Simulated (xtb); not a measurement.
## Energy and gradient calculation of C6H13In

- system: C6H13In (InEt2(vinyl))
- method: GFN2-xTB (xtb 6.7.1)

The geometry was optimised with GFN2-xTB.

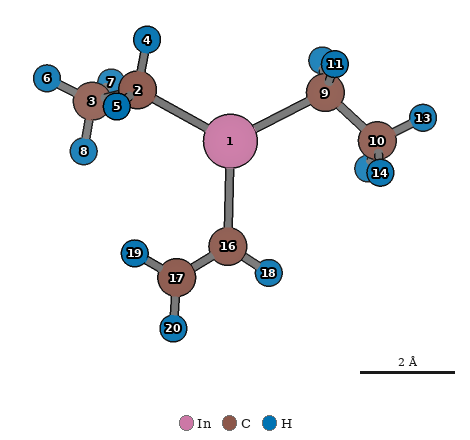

Fig. 1: The structure as given in the input (ball-and-stick view, seen on its broad side; atoms are numbered from 1 in the order of the input). Sticks mark near contacts.

**Input file (input.xyz)**
```
20
C6H13In
In     0.10049600     0.23594000    -0.17219000
C      2.22550400    -0.18314400     0.55240200
C      2.21585900    -1.07357800     1.78997700
H      2.71733200     0.76905500     0.77192200
H      2.78410900    -0.66755100    -0.25322300
H      3.23352700    -1.31103800     2.10993200
H      1.70774700    -0.57927800     2.62027500
H      1.69692400    -2.01244400     1.58872700
C     -0.86601000     2.30694000    -0.21418100
C     -2.29022200     2.22583500    -0.74670700
H     -0.25681000     2.96260200    -0.84313100
H     -0.85558400     2.72094700     0.79805200
H     -2.75628800     3.21379200    -0.78070300
H     -2.30175900     1.81142700    -1.75681700
H     -2.90424500     1.58446900    -0.11138200
C     -1.11886400    -1.50950600    -0.87594500
C     -0.55287900    -2.68802100    -1.07798800
H     -2.18380400    -1.39969700    -1.06924900
H      0.50491900    -2.84766200    -0.90318300
H     -1.09993100    -3.55909900    -1.42655900
```

**File .CHRG**
```
0
```

**File .UHF**
```
0
```

Run on 1 thread of Intel Xeon @ 2.70GHz, 189 GiB of memory available, shared host.

Launch command:
```bash
xtb --grad --acc 10 --gfn 2 --parallel 1 -- input.xyz > out.txt
```

**Log**
```
* xtb version 6.7.1
   ID    Z sym.   atoms
    1   49 In     1
    2    6 C      2, 3, 9, 10, 16, 17
    3    1 H      4-8, 11-15, 18-20

           -------------------------------------------------
          |                Calculation Setup                |
           -------------------------------------------------

          program call               : xtb --grad --acc 10 --gfn 2 --parallel 1 -- input.xyz
          coordinate file            : input.xyz
          omp threads                :                     1

           -------------------------------------------------
          |                 G F N 2 - x T B                 |
           -------------------------------------------------

      * Hamiltonian:
        H0-scaling (s, p, d)           1.850000    2.230000    2.230000
        zeta-weighting                 0.500000
      * Dispersion:
        s8                             2.700000
        a1                             0.520000
        a2                             5.000000
        s9                             5.000000
      * Repulsion:
        kExp                           1.500000    1.000000
        rExp                           1.000000
      * Coulomb:
        alpha                          2.000000
        third order                    shell-resolved
        anisotropic                    true
        a3                             3.000000
        a5                             4.000000
        cn-shift                       1.200000
        cn-exp                         4.000000
        max-rad                        5.000000

          ...................................................
          :                      SETUP                      :
          :.................................................:
          :  # basis functions                  47          :
          :  # atomic orbitals                  46          :
          :  # shells                           28          :
          :  # electrons                        40          :
          :  max. iterations                   250          :
          :  Hamiltonian                  GFN2-xTB          :
          :  restarted?                      false          :
          :  GBSA solvation                  false          :
          :  PC potential                    false          :
          :  electronic temp.          300.0000000     K    :
          :  accuracy                   10.0000000          :
          :  -> integral cutoff          0.2000000E+02      :
          :  -> integral neglect         0.1000000E-06      :
          :  -> SCF convergence          0.1000000E-04 Eh   :
          :  -> wf. convergence          0.1000000E-02 e    :
          :  Broyden damping             0.4000000          :
          :  net charge                          0          :
          :  unpaired electrons                  0          :
          ...................................................

 iter      E             dE          RMSdq      gap      omega  full diag
   1    -20.7906729 -0.207907E+02  0.133E+01    3.10       0.0  T
   2    -20.8726325 -0.819596E-01  0.485E+00    3.30       1.0  T
   3    -20.8645737  0.805878E-02  0.348E+00    3.10       1.0  T
   4    -20.8674948 -0.292102E-02  0.140E+00    3.18       1.0  T
   5    -20.8774178 -0.992300E-02  0.512E-01    3.19       1.0  T
   6    -20.8777519 -0.334145E-03  0.253E-01    3.22       1.0  T
   7    -20.8781132 -0.361261E-03  0.894E-02    3.23       1.0  T
   8    -20.8781145 -0.128634E-05  0.328E-02    3.23       1.0  T
   9    -20.8781171 -0.262748E-05  0.107E-02    3.23       2.1  T
  10    -20.8781171 -0.378745E-07  0.758E-03    3.23       3.0  T
  11    -20.8781173 -0.163338E-06  0.122E-03    3.23      18.3  T

   *** convergence criteria satisfied after 11 iterations ***

         #    Occupation            Energy/Eh            Energy/eV
      -------------------------------------------------------------
         1        2.0000           -0.5970130             -16.2455
       ...           ...                  ...                  ...
        14        2.0000           -0.4493667             -12.2279
        15        2.0000           -0.4426039             -12.0439
        16        2.0000           -0.4290198             -11.6742
        17        2.0000           -0.4282218             -11.6525
        18        2.0000           -0.4019261             -10.9370
        19        2.0000           -0.3550185              -9.6605
        20        2.0000           -0.3523505              -9.5879 (HOMO)
        21                         -0.2335900              -6.3563 (LUMO)
        22                         -0.2099192              -5.7122
        23                         -0.1313794              -3.5750
        24                         -0.0193480              -0.5265
        25                          0.0006547               0.0178
       ...                                ...                  ...
        46                          0.9814618              26.7069
      -------------------------------------------------------------
                  HL-Gap            0.1187605 Eh            3.2316 eV
             Fermi-level           -0.2929702 Eh           -7.9721 eV

 SCC (total)                   0 d,  0 h,  0 min,  0.021 sec
 SCC setup                      ...        0 min,  0.000 sec (  0.801%)
 Dispersion                     ...        0 min,  0.000 sec (  1.101%)
 classical contributions        ...        0 min,  0.000 sec (  0.267%)
 integral evaluation            ...        0 min,  0.003 sec ( 13.351%)
 iterations                     ...        0 min,  0.010 sec ( 47.972%)
 molecular gradient             ...        0 min,  0.007 sec ( 35.165%)
 printout                       ...        0 min,  0.000 sec (  1.200%)

         :::::::::::::::::::::::::::::::::::::::::::::::::::::
         ::                     SUMMARY                     ::
         :::::::::::::::::::::::::::::::::::::::::::::::::::::
         :: total energy             -20.572999502559 Eh    ::
         :: gradient norm              0.000051555013 Eh/a0 ::
         :: HOMO-LUMO gap              3.231636941635 eV    ::
         ::.................................................::
         :: SCC energy               -20.878049238568 Eh    ::
         :: -> isotropic ES            0.010830282447 Eh    ::
         :: -> anisotropic ES          0.005434021770 Eh    ::
         :: -> anisotropic XC          0.013368317818 Eh    ::
         :: -> dispersion             -0.011486513425 Eh    ::
         :: repulsion energy           0.305049736009 Eh    ::
         :: add. restraining           0.000000000000 Eh    ::
         :: total charge               0.000000000000 e     ::
         :::::::::::::::::::::::::::::::::::::::::::::::::::::

           -------------------------------------------------
          |                Property Printout                |
           -------------------------------------------------

    * Orbital Energies and Occupations

         #    Occupation            Energy/Eh            Energy/eV
      -------------------------------------------------------------
         1        2.0000           -0.5970130             -16.2455
       ...           ...                  ...                  ...
         8        2.0000           -0.4897260             -13.3261
         9        2.0000           -0.4886326             -13.2964
        10        2.0000           -0.4818968             -13.1131
        11        2.0000           -0.4780585             -13.0086
        12        2.0000           -0.4664449             -12.6926
        13        2.0000           -0.4501623             -12.2495
        14        2.0000           -0.4493667             -12.2279
        15        2.0000           -0.4426039             -12.0439
        16        2.0000           -0.4290198             -11.6742
        17        2.0000           -0.4282218             -11.6525
        18        2.0000           -0.4019261             -10.9370
        19        2.0000           -0.3550185              -9.6605
        20        2.0000           -0.3523505              -9.5879 (HOMO)
        21                         -0.2335900              -6.3563 (LUMO)
        22                         -0.2099192              -5.7122
        23                         -0.1313794              -3.5750
        24                         -0.0193480              -0.5265
        25                          0.0006547               0.0178
        26                          0.0128888               0.3507
        27                          0.0188934               0.5141
        28                          0.1177436               3.2040
        29                          0.1411632               3.8412
        30                          0.1506550               4.0995
        31                          0.1652994               4.4980
       ...                                ...                  ...
        46                          0.9814618              26.7069
      -------------------------------------------------------------
                  HL-Gap            0.1187605 Eh            3.2316 eV
             Fermi-level           -0.2929702 Eh           -7.9721 eV

     #   Z          covCN         q      C6AA      α(0)
     1  49 In       2.606     0.140   278.095    31.588
     2   6 C        3.653    -0.126    23.260     6.926
     3   6 C        3.779    -0.090    22.232     6.717
     4   1 H        0.924     0.036     2.502     2.473
     5   1 H        0.924     0.035     2.516     2.480
     6   1 H        0.924     0.032     2.554     2.499
     7   1 H        0.924     0.031     2.576     2.510
     8   1 H        0.924     0.044     2.403     2.424
     9   6 C        3.652    -0.125    23.239     6.923
    10   6 C        3.780    -0.092    22.280     6.724
    11   1 H        0.924     0.036     2.505     2.475
    12   1 H        0.924     0.036     2.510     2.477
    13   1 H        0.924     0.032     2.560     2.502
    14   1 H        0.924     0.044     2.399     2.422
    15   1 H        0.924     0.042     2.418     2.432
    16   6 C        2.747    -0.116    30.912     9.104
    17   6 C        2.873    -0.070    29.748     8.941
    18   1 H        0.925     0.040     2.443     2.444
    19   1 H        0.925     0.045     2.381     2.413
    20   1 H        0.925     0.026     2.640     2.541

 Mol. C6AA /au·bohr⁶  :       4488.462045
 Mol. C8AA /au·bohr⁸  :     188024.493647
 Mol. α(0) /au        :        109.016376

Wiberg/Mayer (AO) data.
largest (>0.10) Wiberg bond orders for each atom

 ---------------------------------------------------------------------------
     #   Z sym  total        # sym  WBO       # sym  WBO       # sym  WBO
 ---------------------------------------------------------------------------
     1  49 In   2.631 --    16 C    0.703     2 C    0.697     9 C    0.693
     2   6 C    3.949 --     3 C    1.018     5 H    0.946     4 H    0.943
                             1 In   0.697     9 C    0.173    16 C    0.145
     3   6 C    3.997 --     2 C    1.018     6 H    0.976     7 H    0.974
                             8 H    0.970
     4   1 H    0.998 --     2 C    0.943
     5   1 H    0.998 --     2 C    0.946
     6   1 H    0.991 --     3 C    0.976
     7   1 H    0.999 --     3 C    0.974
     8   1 H    0.997 --     3 C    0.970
     9   6 C    3.938 --    10 C    1.021    12 H    0.943    11 H    0.942
                             1 In   0.693     2 C    0.173    16 C    0.150
    10   6 C    3.997 --     9 C    1.021    13 H    0.975    15 H    0.970
                            14 H    0.969
    11   1 H    0.998 --     9 C    0.942
    12   1 H    0.998 --     9 C    0.943
    13   1 H    0.989 --    10 C    0.975
    14   1 H    0.997 --    10 C    0.969
    15   1 H    0.997 --    10 C    0.970
    16   6 C    3.928 --    17 C    1.975    18 H    0.932     1 In   0.703
                             9 C    0.150     2 C    0.145
    17   6 C    3.993 --    16 C    1.975    20 H    0.958    19 H    0.951
    18   1 H    0.998 --    16 C    0.932
    19   1 H    0.995 --    17 C    0.951
    20   1 H    0.987 --    17 C    0.958
 ---------------------------------------------------------------------------

Topologies differ in total number of bonds
Writing topology from bond orders to xtbtopo.mol

molecular dipole:
                 x           y           z       tot (Debye)
 q only:        0.007       0.099       0.049
   full:        0.029       0.094       0.053       0.285
molecular quadrupole (traceless):
                xx          xy          yy          xz          yz          zz
 q only:        0.466      -1.216      -0.388       0.194      -0.749      -0.078
  q+dip:        1.230      -1.584       1.672       1.178       0.686      -2.902
   full:       -0.203      -0.683      -1.083      -1.010      -0.532       1.287

           -------------------------------------------------
          | TOTAL ENERGY              -20.572999502559 Eh   |
          | GRADIENT NORM               0.000051555013 Eh/α |
          | HOMO-LUMO GAP               3.231636941635 eV   |
           -------------------------------------------------

------------------------------------------------------------------------
------------------------------------------------------------------------
 total:
 *  cpu-time:     0 d,  0 h,  0 min,  0.042 sec
 * ratio c/w:     1.000 speedup
 SCF:
 *  cpu-time:     0 d,  0 h,  0 min,  0.021 sec
 * ratio c/w:     1.000 speedup
```

**Standard error**
```
normal termination of xtb
```

**Results in brief**

```tsv
quantity	value
outcome	converged
electrons treated	40
total energy	−20.573000 hartree
dispersion energy	−0.011487 hartree
basis functions	47
largest force	0.001 eV/Å
HOMO	−9.59 eV
LUMO	−6.36 eV
dipole moment	0.28 D
peak memory	0.072 GiB
```

**Remarks**

Settings noted for this run: method = gfn2-xtb; task = gradient; x = {"accuracy": 10}; geo = {"prev": "A"}. These settings are looser than, or depart from, a standard set-up, so the numbers are not reference values for this system.
